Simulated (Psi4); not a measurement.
**Single-point calculation, with input and output: BH$_{2}$**

- system: BH$_{2}$, multiplicity 2
- method: HF/def2-SVP, UHF (Psi4 1.11)

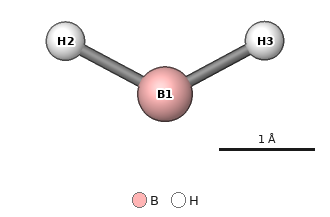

*The input geometry (ball-and-stick view, seen on its broad side; atoms are numbered from 1 in the order of the input).*

Bond lengths as drawn: B–H 1.19 Å.

Input (run.py)
```python
import psi4

psi4.set_memory(1600000000)
psi4.set_num_threads(1)
psi4.core.set_output_file('run.log', False)

with open('bh2.xyz') as f:
    atoms = ''.join(f.readlines()[2:])
molecule = psi4.geometry('0 2\n' + atoms + 'symmetry c1')

options = {'basis': 'def2-SVP', 'reference': 'uhf'}
psi4.set_options(options)

result, w = psi4.energy("hf", molecule=molecule, return_wfn=True)
print(f'hf energy: {result:.10f} Eh')
for k, v in sorted(psi4.core.scalar_variables().items()):
    print(f'{k:45s} {v:18.10f}')
```

File bh2.xyz
```
3
BH2
B     -0.116700     0.021700    -0.075300
H     -1.106200    -0.559500     0.240400
H     -0.086600     0.872800    -0.906600
```

Launch command:
```bash
python run.py
```

Log
```
=> Loading Basis Set <=

    Name: DEF2-SVP
    Role: ORBITAL
    Keyword: BASIS

         ---------------------------------------------------------
                                   SCF
                              UHF Reference
                        1 Threads,   1525 MiB Core
         ---------------------------------------------------------

  ==> Geometry <==

    Molecular point group: c1
    Full point group: Cs

    Geometry (in Angstrom), charge = 0, multiplicity = 2:

       Center              X                  Y                   Z               Mass
    ------------   -----------------  -----------------  -----------------  -----------------
         B           -0.042881098088    -0.075497133243    -0.000000000000    11.009305360000
         H           -0.678399019287     0.930826448829    -0.000000000000     1.007825032230
         H            1.146824676441    -0.106108896578     0.000000000000     1.007825032230

  Running in c1 symmetry.

  Rotational constants: A =     31.43290  B =      7.59155  C =      6.11474 [cm^-1]
  Rotational constants: A = 942334.62646  B = 227588.80104  C = 183315.25190 [MHz]
  Nuclear repulsion =    4.698396483142981

  Charge       = 0
  Multiplicity = 2
  Electrons    = 7
  Nalpha       = 4
  Nbeta        = 3

  ==> Algorithm <==

  SCF Algorithm Type is DF.
  DIIS enabled.
  MOM disabled.
  Fractional occupation disabled.
  Guess Type is SAD.
  Energy threshold   = 1.00e-06
  Density threshold  = 1.00e-06
  Integral threshold = 1.00e-12

  ==> Primary Basis <==

  Basis Set: DEF2-SVP
    Blend: DEF2-SVP
    Number of shells: 12
    Number of basis functions: 24
    Number of Cartesian functions: 25
    Spherical Harmonics?: true
    Max angular momentum: 2

   => Loading Basis Set <=

    Name: (DEF2-SVP AUX)
    Role: JKFIT
    Keyword: DF_BASIS_SCF

  ==> Integral Setup <==

  DFHelper Memory: AOs need 0.001 GiB; user supplied 1.118 GiB.
  SCF_SUBTYPE=INCORE selected. In-core MEM_DF algorithm will be used.
  Using in-core AOs.

  ==> MemDFJK: Density-Fitted J/K Matrices <==

    J tasked:                   Yes
    K tasked:                   Yes
    wK tasked:                   No
    Memory [MiB]:              1144
    Algorithm:                 Core
    Schwarz Cutoff:           1E-12
    Mask sparsity (%):       0.0000
    Fitting Condition:        1E-10

   => Auxiliary Basis Set <=

  Basis Set: (DEF2-SVP AUX)
    Blend: DEF2-UNIVERSAL-JKFIT
    Number of shells: 37
    Number of basis functions: 111
    Number of Cartesian functions: 129
    Spherical Harmonics?: true
    Max angular momentum: 4

  Minimum eigenvalue in the overlap matrix is 2.3313982312E-02.
  Reciprocal condition number of the overlap matrix is 6.2915949037E-03.
    Using symmetric orthogonalization.

  ==> Pre-Iterations <==

  SCF Guess: Superposition of Atomic Densities via on-the-fly atomic UHF (no occupation information).

   -------------------------
    Irrep   Nso     Nmo
   -------------------------
     A         24      24
   -------------------------
    Total      24      24
   -------------------------

  ==> Iterations <==

                           Total Energy        Delta E     RMS |[F,P]|

   @DF-UHF iter SAD:   -25.05030534584236   -2.50503e+01   0.00000e+00
   @DF-UHF iter   1:   -25.72309186085648   -6.72787e-01   3.61056e-03 ADIIS/DIIS
   @DF-UHF iter   2:   -25.73010633071615   -7.01447e-03   9.86322e-04 ADIIS/DIIS
   @DF-UHF iter   3:   -25.73076422314801   -6.57892e-04   2.40495e-04 ADIIS/DIIS
   @DF-UHF iter   4:   -25.73082305810840   -5.88350e-05   8.98489e-05 DIIS
   @DF-UHF iter   5:   -25.73083369296313   -1.06349e-05   2.54993e-05 DIIS
   @DF-UHF iter   6:   -25.73083454666254   -8.53699e-07   7.30160e-06 DIIS
   @DF-UHF iter   7:   -25.73083461938743   -7.27249e-08   2.34998e-06 DIIS
   @DF-UHF iter   8:   -25.73083462681641   -7.42898e-09   5.25714e-07 DIIS
  Energy and wave function converged.

  ==> Post-Iterations <==

   @Spin Contamination Metric:   2.450337599E-03
   @S^2 Expected:                7.500000000E-01
   @S^2 Observed:                7.524503376E-01
   @S   Expected:                5.000000000E-01
   @S   Observed:                5.000000000E-01

    Orbital Energies [Eh]
    ---------------------

    Alpha Occupied:

       1A     -7.650932     2A     -0.693319     3A     -0.519418
       4A     -0.356117

    Alpha Virtual:

       5A      0.053028     6A      0.259879     7A      0.261070
       8A      0.312097     9A      0.393930    10A      0.421833
      11A      0.503874    12A      0.859460    13A      0.882543
      14A      1.144069    15A      1.181554    16A      1.207728
      17A      1.560810    18A      1.562262    19A      1.971417
      20A      1.971799    21A      2.135507    22A      2.290100
      23A      2.839983    24A      2.877492

    Beta Occupied:

       1A     -7.630550     2A     -0.644407     3A     -0.505200

    Beta Virtual:

       4A      0.081900     5A      0.096285     6A      0.265909
       7A      0.294212     8A      0.331141     9A      0.402689
      10A      0.522958    11A      0.537693    12A      0.867823
      13A      0.922566    14A      1.155331    15A      1.261622
      16A      1.274867    17A      1.576822    18A      1.580156
      19A      1.975884    20A      2.000205    21A      2.146685
      22A      2.302486    23A      2.853497    24A      2.885160

    Final Occupation by Irrep:
              A
    DOCC [     3 ]
    SOCC [     1 ]
    NA   [     4 ]
    NB   [     3 ]

  @DF-UHF Final Energy:   -25.73083462681641

   => Energetics <=

    Nuclear Repulsion Energy =              4.6983964831429814
    One-Electron Energy =                 -42.8585197939591822
    Two-Electron Energy =                  12.4292886839997916
    Total Energy =                        -25.7308346268164101

  UHF NO Occupations:
  HONO-2 :    2  A 1.9996094
  HONO-1 :    3  A 1.9991652
  HONO-0 :    4  A 1.0000000
  LUNO+0 :    5  A 0.0008348
  LUNO+1 :    6  A 0.0003906
  LUNO+2 :    7  A 0.0000002
  LUNO+3 :    8  A 0.0000000

Computation Completed

Properties will be evaluated at   0.000000,   0.000000,   0.000000 [a0]

Properties computed using the SCF density matrix

 Multipole Moments:

 ------------------------------------------------------------------------------------
     Multipole            Electronic (a.u.)      Nuclear  (a.u.)        Total (a.u.)
 ------------------------------------------------------------------------------------

 L = 1.  Multiply by 2.5417464519 to convert [e a0] to [Debye]
 Dipole X            :         -0.4121513            0.4800285            0.0678773
 Dipole Y            :         -0.7257582            0.8451458            0.1193876
 Dipole Z            :          0.0000000            0.0000000            0.0000000
 Magnitude           :                                                    0.1373344

 ------------------------------------------------------------------------------------

	total time  =          1 seconds =       0.02 minutes
```

Standard output
```
hf energy: -25.7308346268 Eh
CURRENT ENERGY                                    -25.7308346268
CURRENT REFERENCE ENERGY                          -25.7308346268
DD SOLVATION ENERGY                                 0.0000000000
HF KINETIC ENERGY                                  25.6139414332
HF POTENTIAL ENERGY                               -51.3447760600
HF TOTAL ENERGY                                   -25.7308346268
HF VIRIAL RATIO                                     2.0045636551
NUCLEAR REPULSION ENERGY                            4.6983964831
ONE-ELECTRON ENERGY                               -42.8585197940
PCM POLARIZATION ENERGY                             0.0000000000
PE ENERGY                                           0.0000000000
SCF ITERATION ENERGY                              -25.7308346268
SCF ITERATIONS                                      8.0000000000
SCF TOTAL ENERGY                                  -25.7308346268
TWO-ELECTRON ENERGY                                12.4292886840
```

Summary

| quantity | value |
| --- | --- |
| outcome | converged |
| total energy | −25.730835 hartree |
| basis functions | 24 |
| ⟨S²⟩ | 0.752 |
| dipole moment | 0.35 D |
| hardware | 1 thread of AMD EPYC (Zen 3), 192 GiB of memory available, shared host |
| wall time | 2.8 s |
| peak memory | 0.18 GiB |
